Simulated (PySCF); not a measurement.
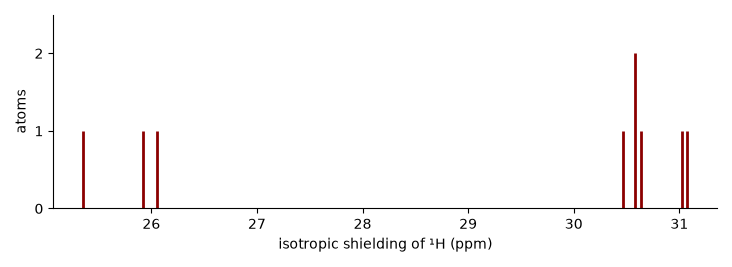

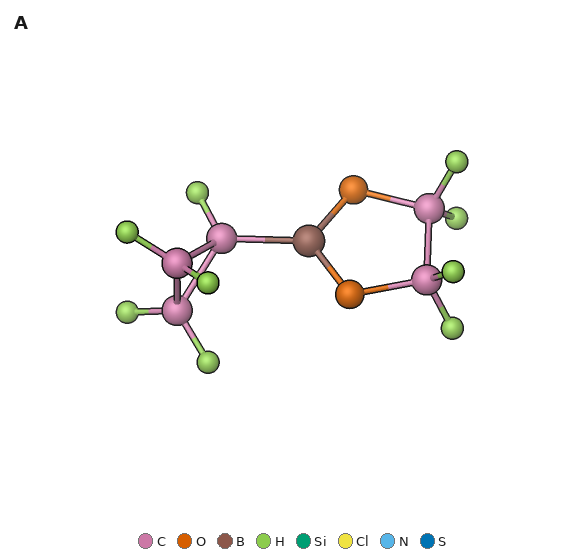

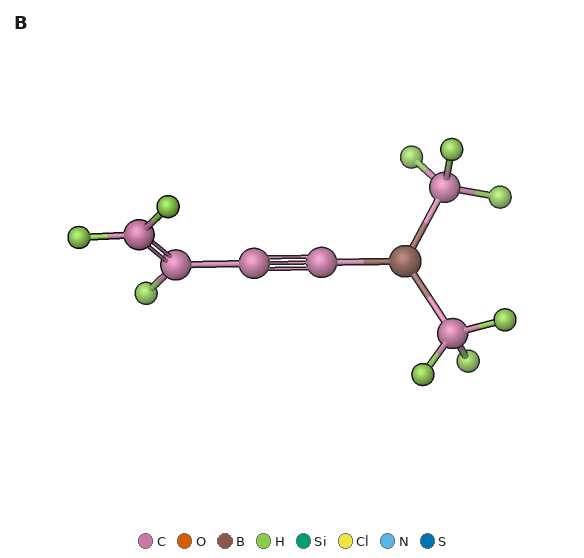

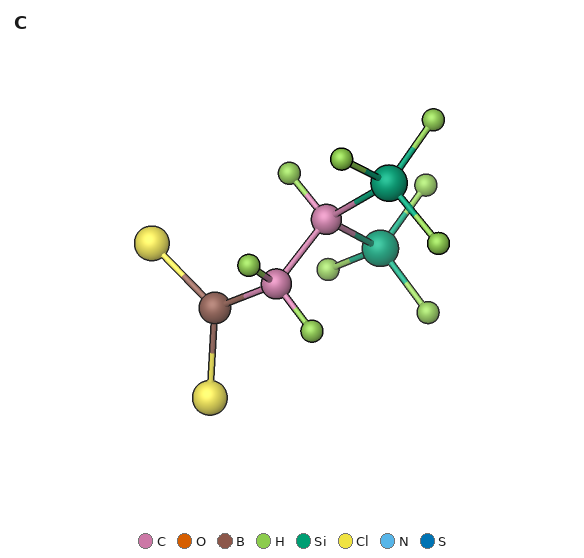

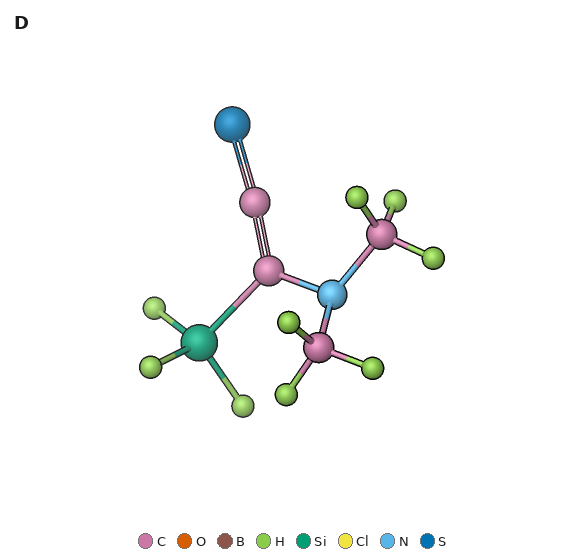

The sticks are computed shieldings of one of the molecules, for one fixed geometry (GFN2-xTB) with near-equal lines merged to their mean. Low shielding means a high chemical shift. Method: GIAO PBE0/pcSseg-1 NMR shielding, non-relativistic, gas phase (PySCF 2.14.0).

Question: Match the spectrum to a structure.

Answer: B, `C=CC#CB(C)C`. Its 9 H atoms give lines at 25.36, 25.92, 26.06, 30.47, 30.58 (2 atoms), 30.63, 31.02, 31.07 ppm.

The geometry is semi-empirical. Around B, Si such bond lengths and angles can be off by a tenth of an ångström or more and by several degrees, and values that hang on the shape move with them.

Cost: 4 timed runs behind this (PBE0/pcSseg-1 NMR shielding; inputs of 16 to 17 atoms) took 46 to 87 s of wall time each, on one thread of Intel Xeon at 2.5 GHz or Intel Xeon at 2.7 GHz. The hosts were shared with other jobs, which can slow a run.
